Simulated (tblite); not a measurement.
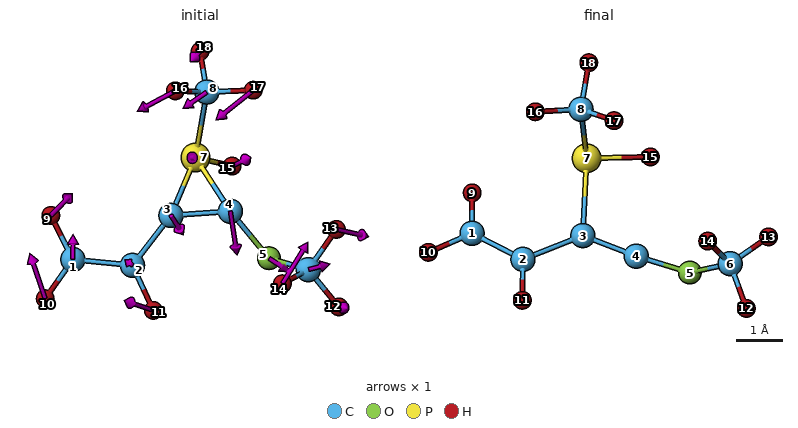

The structure of C6H10OP (charge +1) before (left) and after (right) a relaxation, at one scale. The purple arrows give the displacements, at their true length.

Style: ball-and-stick. Shown at a tilt.

All numbers below come from GFN2-xTB geometry optimisation, gas phase in tblite 0.8.0. 

What changed between the two?

The atom that moves furthest after the best rigid fit is H17 (1.16 Å). Largest moves by element: H 1.16 Å, C 1.08 Å, O 0.58 Å, P 0.42 Å. Some distances before and after: C4–P7 1.788 → 2.639 Å, C3–P7 1.681 → 1.922 Å, C4–O5 1.382 → 1.233 Å, P7–C8 1.787 → 1.840 Å. Bonds break: C4–P7 (1.79 → 2.64 Å). Among the angles between lasting bonds that change: C3–C4–O5 122.0° → 171.2°, C4–C3–P7 72.0° → 109.7°, C3–P7–H15 122.8° → 95.6°. Groups turn about O5–C6 by about 60°. Over 164 geometry steps the energy falls by 66.3 kcal/mol.
